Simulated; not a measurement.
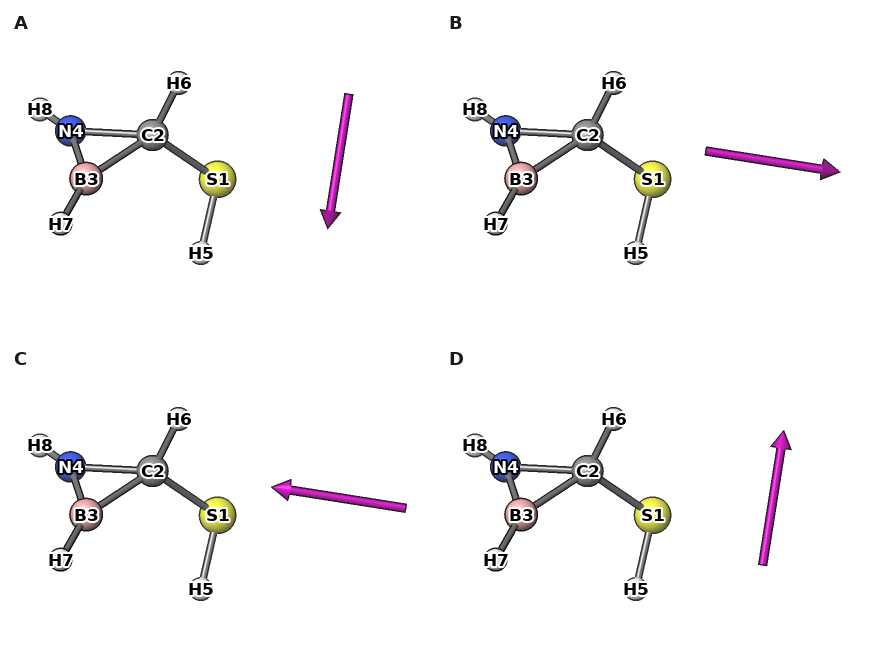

The same molecule four times, each with an arrow. Computed geometry: PBE0-D4/def2-TZVP optimisation. No frequency run is at hand to confirm it as a minimum. Level of theory: RKS PBE0-D4/def2-TZVP.

**Which arrow points along the dipole moment, from the negative to the positive end?**

C. The dipole moment is 1.75 D; it points from the side of S1, H5 to the side of H8 (the outermost atoms at the two ends).

The PBE0-D4/def2-TZVP relaxation behind this (8 atoms in its input) took 25 s on 2 threads of Arm Neoverse V2. The host was shared, and the program was a development build.
